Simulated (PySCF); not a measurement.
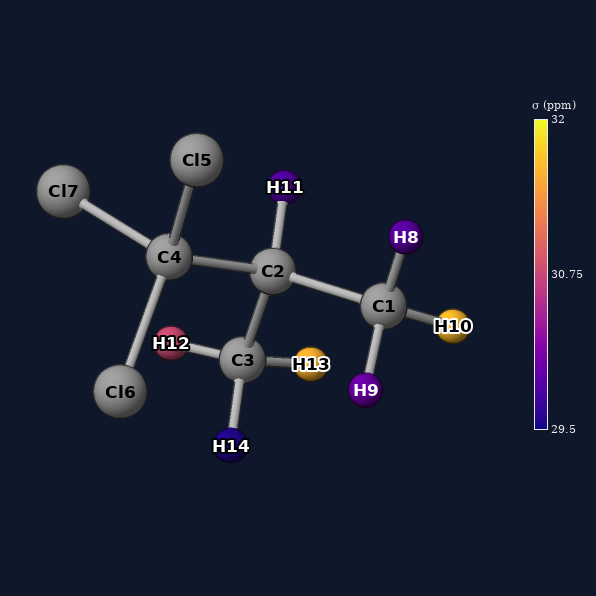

Atoms are coloured by their isotropic NMR shieldings (H only, the others grey). Geometry: a frame of a GFN2-xTB molecular-dynamics simulation, not a minimum. Method: GIAO PBE0/pcSseg-1 NMR shielding, non-relativistic, gas phase (PySCF 2.14.0).

Which H atom is the most shielded (lowest chemical shift)?

H10 (31.64 ppm).

Which H atom is the least shielded (highest chemical shift)?

H14 (29.59 ppm).

How wide is the range of H shifts?

2.05 ppm.

Give the isotropic NMR shieldings of the H atoms atom by atom.

```csv
atom,σ (ppm)
H8,29.91
H9,30.01
H10,31.64
H11,29.86
H12,30.79
H13,31.59
H14,29.59
```

Timing: the PBE0/pcSseg-1 NMR shielding run behind this (14 atoms in its input) took 72 s (wall time) on one thread (processor not recorded).
